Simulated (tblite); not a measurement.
Frequency calculation of C₄H₁₂NPSi₃

- system: C₄H₁₂NPSi₃
- method: GFN2-xTB harmonic vibrations, gas phase (tblite 0.8.0)

It belongs to a series of runs on one base structure; here: N replaced by P.

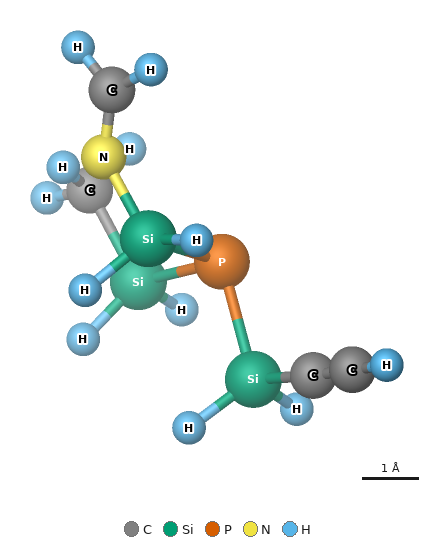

*The input geometry (ball-and-stick view, seen at a tilt).*

Bond lengths as drawn: C–C 1.20 Å, C–H 1.05 to 1.09 Å, C–N 1.25 Å, C–Si 1.85 to 1.89 Å, H–Si 1.46 to 1.47 Å, N–Si 1.72 Å and P–Si 2.23 Å.

The input:
```
{"job": {"kind": "ir", "xc": "GFN2-xTB", "basis": "xTB"}, "charge": 0, "multiplicity": 1}
C      0.600079     4.086045     1.822367
C      1.154132     3.115739     1.377395
Si     1.938089     1.615577     0.632667
P      0.421258     0.702268    -0.725157
Si     1.461309    -1.202883    -1.257077
C      0.248993    -2.324894    -2.184579
Si    -1.040980     0.019710     0.819448
N     -2.091562    -1.023093    -0.051923
C     -3.240514    -0.903152    -0.526057
H      0.123981     4.938545     2.215669
H      3.087112     2.018721    -0.182767
H      2.355412     0.732221     1.731668
H      2.594930    -0.808197    -2.104328
H      1.998480    -1.892902    -0.073063
H      0.706640    -3.277898    -2.430979
H     -0.633976    -2.511683    -1.579690
H     -0.077305    -1.859696    -3.110800
H     -0.486524    -0.888539     1.824046
H     -1.585218     1.228479     1.446438
H     -3.657033    -1.714606    -1.118985
H     -3.886223    -0.032820    -0.390019
```

The first line tells a small driver script what to run in tblite; the rest is the geometry in Å.

Run on 1 CPU thread, shared host.

Command:
```bash
OMP_NUM_THREADS=1 python <driver script> task.json out
```

The program's output:
```
mode    cm-1     km/mol
  1      25.7      0.10
  2      34.6      0.39
  3      48.1      0.07
  4      63.0      0.09
  5      66.8      1.52
  6      96.3      1.68
  7     113.8      1.28
  8     117.7      0.19
  9     128.9      1.12
 10     149.8      7.04
 11     177.6      7.76
 12     209.8      2.02
 13     236.5      5.39
 14     274.5      5.62
 15     407.2     11.49
 16     428.9     18.29
 17     450.6     42.87
 18     469.1     13.39
 19     492.3     94.46
 20     501.3     32.68
 21     519.0     95.08
 22     552.8      3.25
 23     572.1     13.18
 24     589.1      9.72
 25     639.0    211.63
 26     655.3    200.42
 27     675.4     19.64
 28     682.2     23.52
 29     690.5    486.71
 30     704.1    281.69
 31     753.3     43.63
 32     757.0     85.83
 33     764.6     69.61
 34     784.4    223.20
 35     795.8    342.78
 36     828.6     85.37
 37     837.8    260.46
 38     990.1     13.35
 39    1142.2     15.17
 40    1358.7     10.99
 41    1452.5      1.91
 42    1472.4      0.48
 43    1477.4      0.31
 44    1745.5     61.37
 45    2157.4     10.06
 46    2172.0    390.44
 47    2193.6    118.18
 48    2202.2     27.51
 49    2206.0    245.32
 50    2218.3    319.10
 51    2242.1    273.51
 52    2892.8     78.40
 53    2968.0     41.57
 54    3033.7     15.89
 55    3037.2      5.98
 56    3043.7     33.44
 57    3350.7      0.17
```

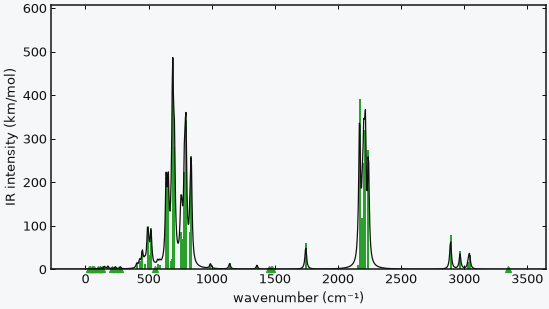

*Harmonic infrared spectrum, unscaled: sticks (degenerate modes added up, dark ones marked on the axis) with a Lorentzian envelope of 16 cm⁻¹ full width, scaled to the tallest stick.*

57 modes from 26 to 3351 cm⁻¹, none imaginary. The strongest line is at 690 cm⁻¹ (487 km/mol).

Summary:

| quantity | value |
| --- | --- |
| outcome | converged |
| total energy | −686.4113 eV |
| zero-point energy | 85.2740 kcal/mol |
| wall time | 2.6 s |
| peak memory | 0.18 GiB |

Hardware: one thread of Arm Neoverse N1. The machine was shared with other jobs.
